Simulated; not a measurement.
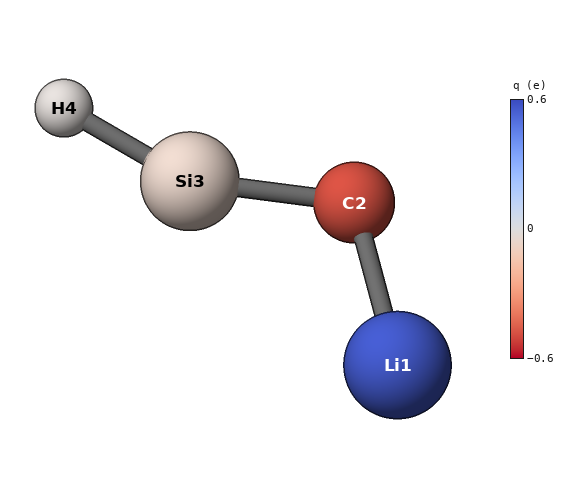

Atoms are coloured by their Mulliken charges. The geometry was computed by an optimisation with PBE-D4/def2-SVP. No frequency run is at hand to confirm it as a minimum. Level of theory: RKS PBE-D4/def2-SVP.

List the Mulliken charges.

```tsv
atom	value (e)
Li1	0.56
C2	−0.48
Si3	−0.06
H4	−0.02
```

Mulliken values depend strongly on the basis set and can even reverse the polarity of a bond.

Cost: the run behind this (4 atoms in its input) took 6.5 s of wall time on 2 threads of Arm Neoverse V2. The host was shared with other jobs. The program was a development build.
